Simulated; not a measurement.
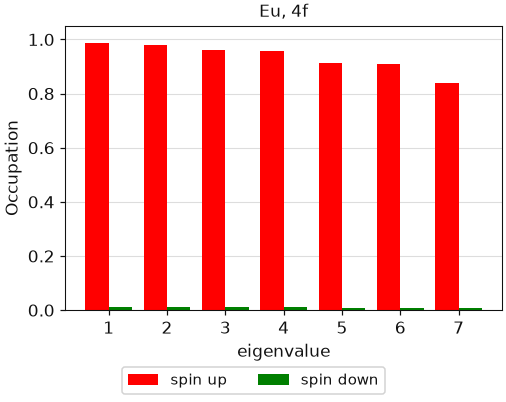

Eigenvalues of the local occupation matrix of the f shell (Löwdin-orthogonalised atomic projectors).

System: EuNi5, space group P6/mmm (No. 191), 24 atoms in the cell.

```cif
data_structure
_symmetry_space_group_name_H-M 'P6/mmm'
_symmetry_Int_Tables_number 191
_cell_length_a 4.8732
_cell_length_b 4.8732
_cell_length_c 3.8893
_cell_angle_alpha 90.000
_cell_angle_beta 90.000
_cell_angle_gamma 120.000
_cell_volume 79.99
loop_
_atom_site_label
_atom_site_type_symbol
_atom_site_symmetry_multiplicity
_atom_site_Wyckoff_symbol
_atom_site_fract_x
_atom_site_fract_y
_atom_site_fract_z
_atom_site_occupancy
Eu1 Eu 1 a 0.00000 0.00000 0.00000 1
Ni1 Ni 2 c 0.33333 0.66667 0.00000 1
Ni2 Ni 3 g 0.50000 0.00000 0.50000 1
```

DFT PBEsol, scalar-relativistic, plane waves, PAW, spin-polarised, 4×4×4 k mesh, 420 eV cutoff, Gaussian smearing of 0.05 eV.

How many states of the shell are filled, counting eigenvalues over 0.6?

Answer. Counting eigenvalues over 0.6 as filled, Eu has 7 filled f states (f⁷), 7 up and 0 down; the eigenvalues sum to 6.6.

The run may have settled in a state above the lowest, so this need not be the ground state. Spin-orbit coupling is left out, which matters for Eu. Open shells can settle in several states, and this one need not be the lowest.

A run of the PBEsol single point behind this (24 atoms in its input) took 1.7 min of wall time on 8 threads of Arm Neoverse V2, with a peak memory of 4.9 GiB. The command was `dft run input.yaml --threads 8 --pin off --max-ram 14336MiB --backend cpu --events-out ev --progress --plain --runs-dir out`. The host was shared, so the time is rough. The program was a development build.
